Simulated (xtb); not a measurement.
**doublet CH6GeN2Si+: levels of theory compared**

Wanted: a comparison of 3 runs (GFN2-xTB, GFN0-xTB, GFN1-xTB) of doublet CH6GeN2Si+. 

Program for the calculation: xtb 6.7.1.

16 further runs of the same task are left out: 1 that didn't finish, 15 set aside as unsound or not needed.

## Step 1: The system as given

CH6GeN2Si+: 11 atoms, total charge +1, spin state doublet. SMILES of the parent species: `N#C[SiH2][GeH2][NH2]`. The shape comes from GFN2-xTB, which is rough for such elements, and wasn't checked as a minimum. This is one conformer, not always the lowest. That shape belongs to the parent species and isn't relaxed for this state.

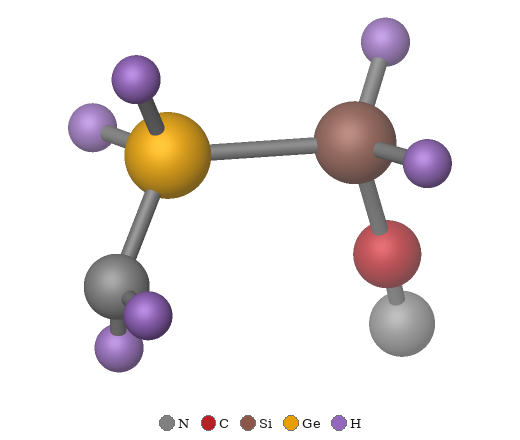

The structure, seen from a chosen angle (nitrogen grey, carbon red, silicon brown, germanium amber, hydrogen purple).

## Step 2: Energy and forces at GFN2-xTB (run 1)

in.coord

```
$coord angs
    -0.5370500     3.1793900     0.1162000  N
    -0.3771900     2.1765500     0.6481300  C
    -0.1379100     0.4951800     1.4260400  Si
    -0.3117400    -1.1235900    -0.2866400  Ge
     0.7248500    -0.9028700    -1.7634600  N
     1.1960600     0.5640800     2.0337300  H
    -1.1764800     0.4021400     2.4507600  H
     0.0690500    -2.5063300     0.1910100  H
    -1.6988200    -1.2576600    -0.8632600  H
     0.5237400    -0.0889100    -2.3293800  H
     1.7255000    -0.9379800    -1.6231200  H
$end
```

Started as:

```console
xtb in.coord --grad --json -c 1 --uhf 1 --gfn 2 > xtb.out
```

The program printed:

```text
* xtb version 6.7.1
[...]
          :  # basis functions                  38          :
[...]
          :  # electrons                        27          :
[...]
          :  Hamiltonian                  GFN2-xTB          :
[...]
          :  net charge                          1          :
          :  unpaired electrons                  1          :
[...]
   *** convergence criteria satisfied after 17 iterations ***
[...]
         ::                     SUMMARY                     ::
         :::::::::::::::::::::::::::::::::::::::::::::::::::::
         :: total energy             -14.162825133694 Eh    ::
         :: gradient norm              0.064032480691 Eh/a0 ::
         :: HOMO-LUMO gap              3.591261847310 eV    ::
         ::.................................................::
         :: SCC energy               -14.357508275031 Eh    ::
         :: -> isotropic ES            0.110133950839 Eh    ::
         :: -> anisotropic ES         -0.005596626969 Eh    ::
         :: -> anisotropic XC          0.019440019917 Eh    ::
         :: -> dispersion             -0.005930223999 Eh    ::
         :: repulsion energy           0.194683141337 Eh    ::
         :: add. restraining           0.000000000000 Eh    ::
         :: total charge               1.000000000000 e     ::
         :::::::::::::::::::::::::::::::::::::::::::::::::::::
[...]
        14        1.0002           -0.5827981             -15.8587 (HOMO)
        15                         -0.4508216             -12.2675 (LUMO)
[...]
          | TOTAL ENERGY              -14.162825133694 Eh   |
          | GRADIENT NORM               0.064032480691 Eh/α |
          | HOMO-LUMO GAP               3.591261847310 eV   |
           -------------------------------------------------
[...]
```

Standard error:

```text
normal termination of xtb
```

Wall time 0.034 s (1 thread of Intel Xeon Platinum 8375C at 2.90GHz (Ice Lake), shared host).

## Step 3: Energy and gradient at GFN0-xTB (run 2)

.CHRG

```
1
```

.UHF

```
1
```

input.xyz

```xyz
11
start
N     -0.537050     3.179390     0.116200
C     -0.377190     2.176550     0.648130
Si    -0.137910     0.495180     1.426040
Ge    -0.311740    -1.123590    -0.286640
N      0.724850    -0.902870    -1.763460
H      1.196060     0.564080     2.033730
H     -1.176480     0.402140     2.450760
H      0.069050    -2.506330     0.191010
H     -1.698820    -1.257660    -0.863260
H      0.523740    -0.088910    -2.329380
H      1.725500    -0.937980    -1.623120
```

Started as:

```console
xtb input.xyz --gfn 0 --grad --parallel 1 > out.txt 2> xtb.err
```

The program printed:

```text
* xtb version 6.7.1
[...]
          :  # basis functions                  44          :
[...]
          :  # electrons                        27          :
[...]
 Zeroth order Hamiltonian       ...        0 min,  0.000 sec ( 10.128%)
[...]
         ::                     SUMMARY                     ::
         :::::::::::::::::::::::::::::::::::::::::::::::::::::
         :: total energy             -13.426011461319 Eh    ::
         :: gradient norm              0.045462030269 Eh/a0 ::
         :: HOMO-LUMO gap              3.430327931038 eV    ::
         ::.................................................::
         :: H0 energy                -14.776956674431 Eh    ::
         :: repulsion energy           0.206008054975 Eh    ::
         :: electrostat energy         1.158097447800 Eh    ::
         :: -> Gsolv                   0.000000000000 Eh    ::
         ::    -> Gsasa                0.000000000000 Eh    ::
         ::    -> Gshift               0.000000000000 Eh    ::
         :: dispersion energy         -0.002535044541 Eh    ::
         :: short-range corr.         -0.010625245121 Eh    ::
         :: add. restraining           0.000000000000 Eh    ::
         :: total charge               1.000000000000 e     ::
         :::::::::::::::::::::::::::::::::::::::::::::::::::::
[...]
        14        1.0000           -0.4089653             -11.1285 (HOMO)
        15                         -0.2829031              -7.6982 (LUMO)
[...]
          | TOTAL ENERGY              -13.426011461319 Eh   |
          | GRADIENT NORM               0.045462030269 Eh/α |
          | HOMO-LUMO GAP               3.430327931038 eV   |
           -------------------------------------------------
[...]
```

Standard error:

```text
normal termination of xtb
```

Wall time 0.029 s (1 thread of Intel Xeon Platinum 8375C at 2.90GHz (Ice Lake), shared host).

## Step 4: Energy and gradient at GFN1-xTB (run 3)

.CHRG is that of step 3.

.UHF is that of step 3.

struc.xyz

```xyz
11

N     -0.53705     3.17939     0.11620
C     -0.37719     2.17655     0.64813
Si    -0.13791     0.49518     1.42604
Ge    -0.31174    -1.12359    -0.28664
N      0.72485    -0.90287    -1.76346
H      1.19606     0.56408     2.03373
H     -1.17648     0.40214     2.45076
H      0.06905    -2.50633     0.19101
H     -1.69882    -1.25766    -0.86326
H      0.52374    -0.08891    -2.32938
H      1.72550    -0.93798    -1.62312
```

Started as:

```console
xtb struc.xyz --grad --gfn 1 | tee xtb.out
```

The program printed:

```text
* xtb version 6.7.1
[...]
          :  # basis functions                  44          :
[...]
          :  # electrons                        27          :
[...]
          :  Hamiltonian                  GFN1-xTB          :
[...]
          :  net charge                          1          :
          :  unpaired electrons                  1          :
[...]
   *** convergence criteria satisfied after 13 iterations ***
[...]
         ::                     SUMMARY                     ::
         :::::::::::::::::::::::::::::::::::::::::::::::::::::
         :: total energy             -14.722883606247 Eh    ::
         :: gradient norm              0.061125503754 Eh/a0 ::
         :: HOMO-LUMO gap              3.410585638329 eV    ::
         ::.................................................::
         :: SCC energy               -14.913990782682 Eh    ::
         :: -> electrostatic           0.120969051309 Eh    ::
         :: repulsion energy           0.195245708291 Eh    ::
         :: dispersion energy         -0.004138531856 Eh    ::
         :: halogen bond corr.         0.000000000000 Eh    ::
         :: add. restraining           0.000000000000 Eh    ::
         :: total charge               1.000000000000 e     ::
         :::::::::::::::::::::::::::::::::::::::::::::::::::::
[...]
        14        1.0000           -0.5937293             -16.1562 (HOMO)
        15                         -0.4683926             -12.7456 (LUMO)
[...]
          | TOTAL ENERGY              -14.722883606247 Eh   |
          | GRADIENT NORM               0.061125503754 Eh/α |
          | HOMO-LUMO GAP               3.410585638329 eV   |
           -------------------------------------------------
[...]
```

Standard error:

```text
normal termination of xtb
```

It took 0.033 s on 1 thread of Intel Xeon Platinum 8375C at 2.90GHz (Ice Lake), shared host.

## Step 5: All runs side by side

```csv
run,level,energy (Eh),HOMO energy (eV),LUMO energy (eV),dispersion energy (kJ/mol),wall time
1,GFN2-xTB,-14.162825,-15.86,-12.27,-15.57,0.034 s
2,GFN0-xTB,-13.426011,-11.13,-7.70,-6.66,0.029 s
3,GFN1-xTB,-14.722884,-16.16,-12.75,-10.87,0.033 s
```

## Step 6: What came out

| quantity | value |
| --- | --- |
| run 3: total energy | -14.72288 Eh |
| run 3: HOMO energy (partly filled) | -16.16 eV |
| run 3: LUMO energy | -12.75 eV |
| run 3: dispersion energy | -10.87 kJ/mol |
| run 3: largest force on an atom | 1.699 eV/Å |

Force-field and semi-empirical energies have zeros of their own, so their totals don't compare. All runs together took 0.096 s, the longest 0.034 s.
